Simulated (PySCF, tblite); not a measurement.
**C₄H₁₁Ge₂N: geometry, infrared bands and NMR shifts**

What infrared bands and NMR shifts should C₄H₁₁Ge₂N (`C#C[C@@](C)([GeH3])[NH][GeH3]`) show?

Programs: tblite 0.8.0 and PySCF 2.14.0, with density-fitted response routines of our own. Each step states its level of theory. These are calculated values for one molecule in the gas phase, unless marked as measured. Atoms are numbered from 0 throughout.

**1. Starting geometry**

18 atoms, charge 0, multiplicity 1; geometry from: force field or distance geometry start.

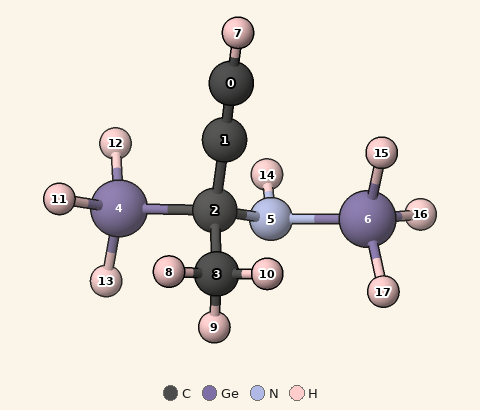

As it starts; carbon dark grey, germanium purple, nitrogen light blue, hydrogen pink, atoms numbered.

**2. Optimising the geometry with GFN2-xTB**

What the job is given:

```
{"job": {"kind": "relax", "xc": "GFN2-xTB", "basis": "xTB"}, "charge": 0, "multiplicity": 1}
C     -0.309800     1.918400    -1.719500
C     -0.001300     1.040300    -0.975600
C      0.407800    -0.051900    -0.041500
C      0.259400    -1.405600    -0.745300
Ge     2.286400     0.213200     0.397600
N     -0.376200    -0.000400     1.211100
Ge    -2.228800    -0.185600     0.976500
H     -0.595100     2.702900    -2.374600
H      0.971100    -1.493600    -1.590800
H      0.479700    -2.232000    -0.014300
H     -0.767300    -1.563900    -1.139200
H      3.125200     0.170000    -0.909200
H      2.465400     1.592100     1.090300
H      2.759600    -0.911700     1.344300
H     -0.226700     0.941100     1.668100
H     -2.746900     0.788600    -0.095900
H     -2.942100     0.138800     2.320400
H     -2.569000    -1.654600     0.586000
```

Launch:

```console
> OMP_NUM_THREADS=1 python probes_run.py task.json out
```

The driver reads the jobs from task.json and runs them one after another.

What it wrote:

```text
step      E/eV     max force
  0    -567.20556    1.977
  1    -567.27386    4.067
  2    -567.38282    1.475
  3    -567.42619    0.533
  4    -567.45719    0.426
  5    -567.47030    0.317
  6    -567.47850    0.237
  7    -567.48435    0.269
  8    -567.49075    0.252
  9    -567.49700    0.284
 10    -567.50192    0.234
 11    -567.50655    0.226
 12    -567.51131    0.212
 13    -567.51543    0.168
 14    -567.51842    0.138
 15    -567.52055    0.109
 16    -567.52218    0.111
 17    -567.52347    0.085
 18    -567.52442    0.067
 19    -567.52522    0.079
 20    -567.52604    0.088
 21    -567.52688    0.100
 22    -567.52765    0.079
 23    -567.52832    0.058
 24    -567.52893    0.077
 25    -567.52959    0.070
 26    -567.53031    0.063
 27    -567.53112    0.066
 28    -567.53198    0.072
 29    -567.53284    0.069
 30    -567.53372    0.077
 31    -567.53475    0.086
 32    -567.53612    0.090
 33    -567.53780    0.105
 34    -567.53920    0.084
 35    -567.53985    0.056
 36    -567.54016    0.053
 37    -567.54049    0.049
 38    -567.54103    0.064
 39    -567.54177    0.081
 40    -567.54242    0.064
 41    -567.54279    0.042
 42    -567.54301    0.042
 43    -567.54327    0.045
 44    -567.54367    0.064
 45    -567.54418    0.062
 46    -567.54465    0.051
 47    -567.54503    0.046
 48    -567.54539    0.050
 49    -567.54579    0.062
 50    -567.54622    0.052
 51    -567.54665    0.053
 52    -567.54709    0.048
 53    -567.54750    0.067
 54    -567.54783    0.063
 55    -567.54807    0.043
 56    -567.54830    0.041
 57    -567.54861    0.046
 58    -567.54905    0.064
 59    -567.54956    0.064
 60    -567.54997    0.040
 61    -567.55025    0.033
 62    -567.55052    0.037
 63    -567.55088    0.049
 64    -567.55127    0.041
 65    -567.55160    0.033
 66    -567.55184    0.031
 67    -567.55203    0.036
 68    -567.55227    0.037
 69    -567.55259    0.037
 70    -567.55294    0.035
 71    -567.55322    0.040
 72    -567.55345    0.034
 73    -567.55364    0.026
 74    -567.55379    0.023
 75    -567.55391    0.028
 76    -567.55400    0.023
 77    -567.55408    0.017
 78    -567.55414    0.018
 79    -567.55426    0.027
 80    -567.55438    0.038
 81    -567.55449    0.033
 82    -567.55456    0.017
 83    -567.55461    0.021
 84    -567.55465    0.025
 85    -567.55471    0.024
 86    -567.55479    0.026
 87    -567.55485    0.020
 88    -567.55488    0.010
 89    -567.55490    0.012
 90    -567.55494    0.015
 91    -567.55499    0.024
 92    -567.55507    0.026
 93    -567.55515    0.019
 94    -567.55520    0.018
 95    -567.55523    0.013
 96    -567.55526    0.014
 97    -567.55529    0.017
 98    -567.55531    0.012
 99    -567.55533    0.010
```

Relaxation path: (not every step is listed)

```csv
step,energy from step 0 (eV),largest force (eV/Å)
0,0.0000,1.9774
1,-0.0683,4.0669
2,-0.1773,1.4753
3,-0.2206,0.5334
4,-0.2516,0.4260
5,-0.2647,0.3172
6,-0.2729,0.2372
7,-0.2788,0.2685
8,-0.2852,0.2515
16,-0.3166,0.1107
24,-0.3234,0.0773
32,-0.3306,0.0896
40,-0.3369,0.0637
48,-0.3398,0.0497
56,-0.3427,0.0408
64,-0.3457,0.0413
72,-0.3479,0.0340
80,-0.3488,0.0375
88,-0.3493,0.0099
94,-0.3496,0.0179
95,-0.3497,0.0135
96,-0.3497,0.0145
97,-0.3497,0.0166
98,-0.3497,0.0124
99,-0.3498,0.0097
```

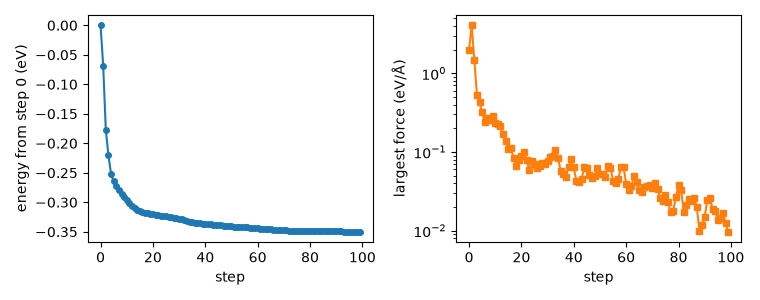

Energy and force, step by step.

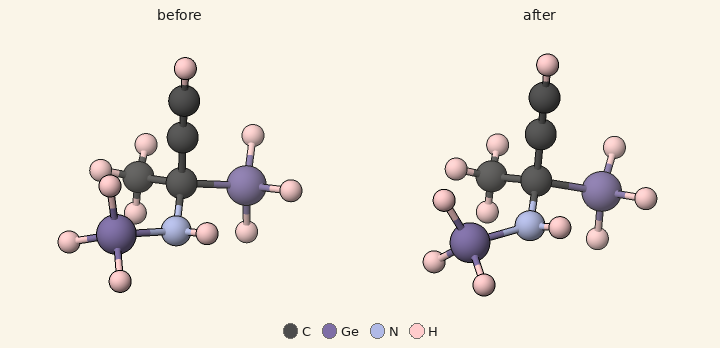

The geometry before (left) and after (right).

Distances of close pairs at the start and the end, largest changes first:

```csv
bond,before (Å),after (Å),change (Å)
C2–Ge4,1.947,2.018,+0.070
Ge6–H16,1.556,1.493,-0.063
Ge6–H17,1.558,1.496,-0.062
N5–Ge6,1.877,1.821,-0.056
Ge4–H12,1.553,1.499,-0.055
Ge4–H11,1.553,1.499,-0.054
Ge4–H13,1.545,1.496,-0.048
C1–C2,1.494,1.449,-0.045
```

The next job starts from the end point, and lists it.

**3. Vibrational analysis with GFN2-xTB**

What the job is given:

```
{"job": {"kind": "ir", "xc": "GFN2-xTB", "basis": "xTB"}, "charge": 0, "multiplicity": 1}
C     -0.156633     2.018509    -1.831159
C      0.111723     1.100572    -1.107912
C      0.377252     0.034387    -0.162578
C      0.151066    -1.314930    -0.828120
Ge     2.289729     0.171750     0.465525
N     -0.462311     0.154742     1.029176
Ge    -2.217844    -0.326193     1.074781
H     -0.378139     2.806697    -2.488340
H      0.837752    -1.445738    -1.663649
H      0.309183    -2.109684    -0.100581
H     -0.872568    -1.380126    -1.205060
H      3.282168     0.109880    -0.656618
H      2.511418     1.465549     1.188849
H      2.592048    -0.938890     1.421442
H     -0.313023     1.065077     1.450397
H     -3.076655     0.230496    -0.030906
H     -2.702772     0.183755     2.391624
H     -2.291153    -1.819535     1.041474
```

What it wrote:

```text
mode    cm-1     km/mol
  1      48.3      0.32
  2      92.8      0.09
  3     102.4      0.01
  4     113.6      0.26
  5     140.4      0.16
  6     167.4      0.16
  7     182.6      0.74
  8     224.7      0.36
  9     273.5      1.56
 10     308.6      0.51
 11     369.4      1.09
 12     444.9     32.70
 13     457.8     31.59
 14     485.5     65.58
 15     514.1     46.42
 16     534.4     93.73
 17     554.5     86.67
 18     594.4     67.44
 19     656.6     18.76
 20     688.4     59.89
 21     712.6    115.56
 22     746.0    829.97
 23     782.7    109.29
 24     830.9     81.93
 25     840.9    121.41
 26     849.1     72.26
 27     852.9    197.22
 28     870.2     23.69
 29     960.0     10.65
 30    1078.4      4.12
 31    1123.9     47.15
 32    1151.5     30.39
 33    1299.0     63.25
 34    1388.7      5.52
 35    1466.3      3.32
 36    1477.1      4.15
 37    1922.5    238.46
 38    1949.3    142.97
 39    2021.2    300.79
 40    2047.5    411.82
 41    2061.5    520.63
 42    2074.4    559.32
 43    2257.9     13.50
 44    2960.4     54.87
 45    3006.1     12.05
 46    3008.1     31.69
 47    3357.2      4.87
 48    3381.9      2.12
```

The strongest bands and the atoms that carry them (share of the mass-weighted mode):

```csv
cm⁻¹,km/mol,atoms
746,830.0,"H13 28 %, H12 24 %, H11 24 %"
853,197.2,"H17 36 %, H15 27 %, H12 14 %"
1922,238.5,H15 87 %
1949,143.0,"H11 41 %, H12 33 %, H13 25 %"
2021,300.8,"H17 65 %, H16 22 %, H15 11 %"
2048,411.8,"H11 48 %, H12 48 %"
2062,520.6,"H13 72 %, H12 16 %"
2074,559.3,"H16 68 %, H17 27 %"
```

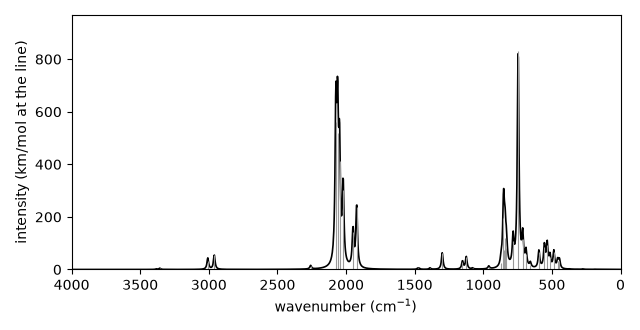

The infrared spectrum from these modes, unscaled. Lines are broadened to a width of 14 cm⁻¹ (Lorentzian).

**4. Nuclear shieldings: PBE0/pcSseg-1**

Settings changed since step 3:

```diff
@@ -1,2 +1,2 @@
-{"job": {"kind": "ir", "xc": "GFN2-xTB", "basis": "xTB"}, "charge": 0, "multiplicity": 1}
+{"job": {"kind": "nmr", "xc": "PBE0", "basis": "pcSseg-1"}, "charge": 0, "multiplicity": 1}
 C     -0.156633     2.018509    -1.831159
```

Level: GIAO PBE0/pcSseg-1 NMR shielding, non-relativistic, gas phase.

What it wrote:

```text
coarse grid: 67864 points
cycle   1  E = -4366.3374731372  dE = -6.149e-01  |g| = 1.246e+00  |ddm| = 4.163e+00
cycle   2  E = -4366.2992592896  dE =  3.821e-02  |g| = 1.249e+00  |ddm| = 1.360e+00
cycle   3  E = -4366.4508050053  dE = -1.515e-01  |g| = 1.639e-01  |ddm| = 8.329e-01
cycle   4  E = -4366.4543328104  dE = -3.528e-03  |g| = 8.412e-02  |ddm| = 2.004e-01
cycle   5  E = -4366.4557979141  dE = -1.465e-03  |g| = 1.253e-02  |ddm| = 8.446e-02
cycle   6  E = -4366.4558237820  dE = -2.587e-05  |g| = 7.516e-03  |ddm| = 1.560e-02
cycle   7  E = -4366.4558370584  dE = -1.328e-05  |g| = 1.282e-03  |ddm| = 6.321e-03
cycle   8  E = -4366.4558374118  dE = -3.534e-07  |g| = 3.510e-04  |ddm| = 1.537e-03
final grid: 140992 points
cycle   9  E = -4366.4558652797  dE = -9.049e-08  |g| = 4.629e-04  |ddm| = 3.344e-03
cycle  10  E = -4366.4558652315  dE =  4.821e-08  |g| = 6.679e-04  |ddm| = 9.239e-04
cycle  11  E = -4366.4558653135  dE = -8.201e-08  |g| = 1.506e-04  |ddm| = 5.699e-04
cycle  12  E = -4366.4558653189  dE = -5.415e-09  |g| = 1.737e-05  |ddm| = 1.146e-04
cycle  13  E = -4366.4558653189  dE = -5.457e-11  |g| = 7.745e-06  |ddm| = 2.275e-05
converged SCF energy = -4366.4558653189

GIAO shielding tensors (ppm)
atom      isotropic    diamagn.    paramagn.     s11        s22        s33       span
  0 C      107.388     258.641    -151.253     48.169     50.689    223.307    175.138
  1 C       93.549     265.132    -171.583    -14.311     -8.809    303.767    318.078
  2 C      143.815     233.217     -89.402    125.713    139.987    165.745     40.032
  3 C      158.606     247.012     -88.406    145.301    150.785    179.731     34.431
  4 Ge    1514.376    2754.956   -1240.581   1414.523   1443.935   1684.669    270.146
  5 N      219.306     323.290    -103.984    179.925    200.448    277.547     97.622
  6 Ge    1505.457    2755.665   -1250.208   1384.100   1475.748   1656.522    272.422
  7 H       29.568      34.641      -5.073     24.629     25.034     39.043     14.414
  8 H       29.889      29.485       0.404     25.364     28.358     35.945     10.581
  9 H       30.084      31.003      -0.918     26.394     27.939     35.920      9.527
 10 H       29.937      30.224      -0.287     25.530     29.625     34.657      9.127
 11 H       27.727      28.842      -1.115     20.914     22.852     39.415     18.501
 12 H       27.996      29.229      -1.233     21.459     23.749     38.779     17.320
 13 H       27.999      29.240      -1.241     21.290     23.680     39.028     17.738
 14 H       31.286      34.163      -2.877     20.684     33.015     40.159     19.475
 15 H       26.839      28.741      -1.903     19.548     22.883     38.085     18.538
 16 H       27.810      28.660      -0.850     20.892     22.874     39.664     18.772
 17 H       27.408      29.088      -1.680     20.083     23.790     38.349     18.267
```

Wall time 2 min (1 thread of Arm Neoverse N1, shared host); peak memory 1.1 GiB.

Shifts follow as δ = σ(reference) − σ, with reference shieldings (ppm) from runs at the same level and on the same kind of geometry: 1H TMS 31.72, 13C TMS 186.9, 15N NH3 267.7, 73Ge GeMe4 1331. The references are single molecules in the gas phase, so shifts against H2O, NH3, PH3, H3PO4 or CFCl3 are not on the usual liquid scales and can be off by tens of ppm. Atoms listed in one row are averaged.

```csv
atoms,environment,σ (ppm),δ (ppm)
C1,alkyne carbon,93.5,93.4
C0,terminal alkyne carbon,107.4,79.5
C2,propargylic fully substituted sp3 carbon bonded to Ge and N,143.8,43.1
C3,methyl carbon,158.6,28.3
"H15, H16, H17",hydrogen on a germanium bonded to N,27.35,4.36
"H11, H12, H13",hydrogen on a germanium bonded to C,27.91,3.81
H7,hydrogen on a terminal alkyne carbon,29.57,2.15
"H8, H9, H10",hydrogen on a methyl carbon,29.97,1.75
H14,"hydrogen on a nitrogen bonded to C, Ge",31.29,0.43
Ge6,"germanium bonded to N, 3 H",1505,-174
Ge4,"germanium bonded to C, 3 H",1514,-183
N5,"nitrogen bonded to C, Ge, H",219.3,48.4
```

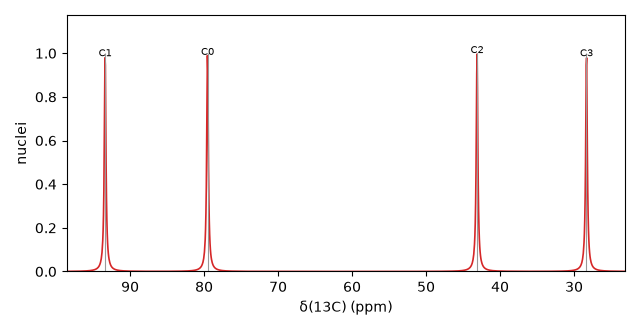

13C lines at the computed shifts, without couplings. Lines are broadened to a width of 0.26 ppm (Lorentzian).

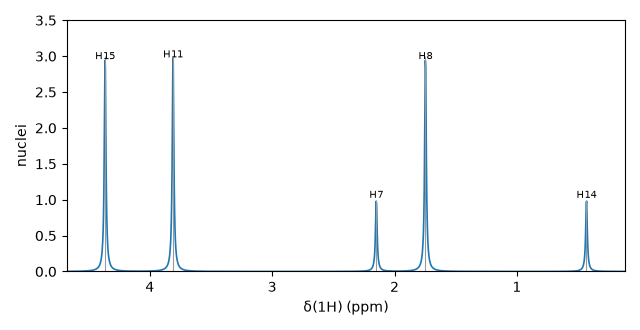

1H lines at the computed shifts, without couplings. Lines are broadened to a width of 0.02 ppm (Lorentzian).

The run also stored atomic charges by several schemes (e):

```csv
atoms,Mulliken,IAO,Hirshfeld,ESP fit
C0,-0.42,-0.26,-0.12,-0.45
C1,0.52,-0.05,-0.05,0.04
C2,-0.58,-0.07,0.00,0.27
C3,-0.16,-0.41,-0.12,-0.66
Ge4,0.35,0.48,0.30,0.11
N5,-0.67,-0.63,-0.24,-0.67
Ge6,0.41,0.60,0.34,0.37
```

Mulliken charges:

C0 -0.42; C1 0.52; C2 -0.58; C3 -0.16; Ge4 0.35; N5 -0.67; Ge6 0.41; H7 0.04; H8 0.14; H9 0.13; H10 0.14; H11 -0.01; H12 -0.01; H13 -0.01; H14 0.21; H15 -0.02; H16 -0.01; H17 -0.02

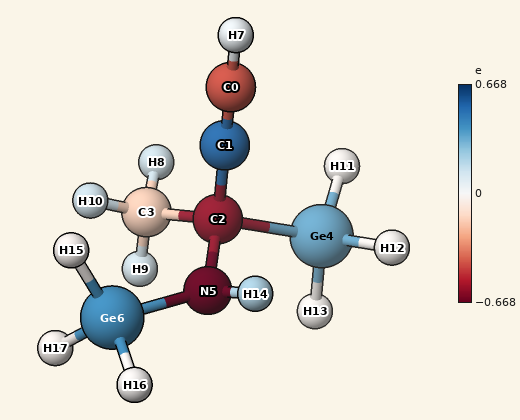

Mulliken charges, as colours on the atoms.

Mayer bond orders: C0–C1 2.50, C1–C2 0.75, C2–C3 1.04, C2–Ge4 0.85, C2–N5 0.93, N5–Ge6 0.88.

Orbitals, density, ELF and potential are computed afterwards from the orbital file.

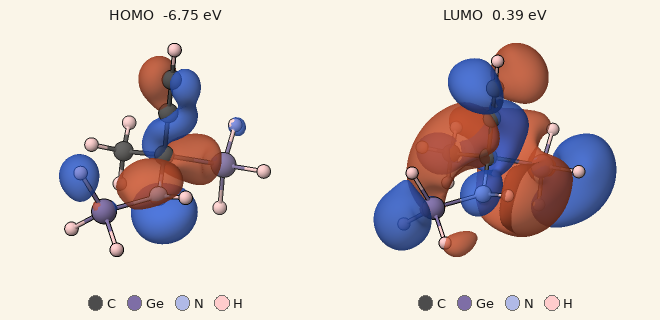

Frontier orbitals at PBE0/pcSseg-1; each surface holds 70 % of the orbital's density, blue and red mark the sign.

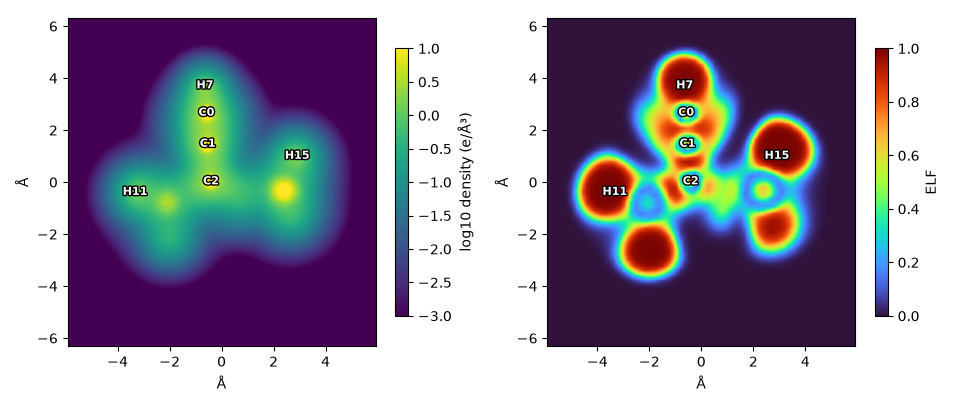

Density (left) and ELF (right) in a plane through or near 6 of the atoms.

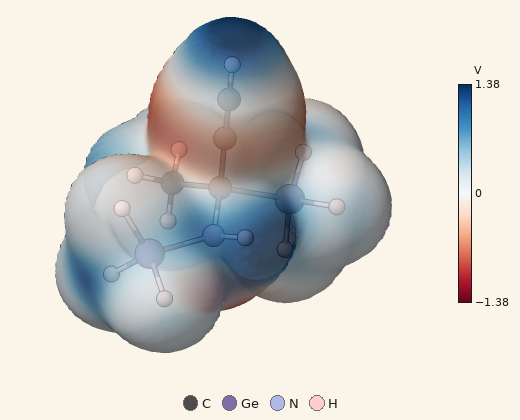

The potential that a unit positive charge feels on the 0.002 e/bohr³ surface, from -0.84 V near N5 to 1.38 V near H14.

**5. Outcome**

```
                                                              quantity                             value
                             strongest single infrared mode (GFN2-xTB)              746 cm⁻¹, 830 km/mol
                                          zero-point energy (GFN2-xTB)                     76.4 kcal/mol
                                13C shifts against TMS (PBE0/pcSseg-1)        93.4, 79.5, 43.1, 28.3 ppm
1H shifts against TMS (PBE0/pcSseg-1, means over atoms taken as alike)  4.36, 3.81, 2.15, 1.75, 0.43 ppm
                             73Ge shifts against GeMe4 (PBE0/pcSseg-1)                    -174, -183 ppm
                                15N shifts against NH3 (PBE0/pcSseg-1)                          48.4 ppm
                                 surface potential, least and greatest                -0.84 V and 1.38 V
```

What this shows: The optimisation took 99 steps and gained 0.350 eV; among the close pairs (by a distance rule), C2–Ge4 changed most, from 1.947 to 2.018 Å. All 48 modes are real, so the xTB geometry is a minimum. The strongest single mode, at 746 cm⁻¹, has its largest shares on H13, H12 and H11 (the list is cut at 3 atoms). Unscaled tight-binding wavenumbers are off by several per cent, some by more. Its intensities can rank the bands wrongly. At PBE0/pcSseg-1: Shielding is most anisotropic at C1 (span 318 ppm, paramagnetic term -172 ppm). Spin-orbit coupling is left out, which matters for shieldings and couplings at and beside the heavy atoms.
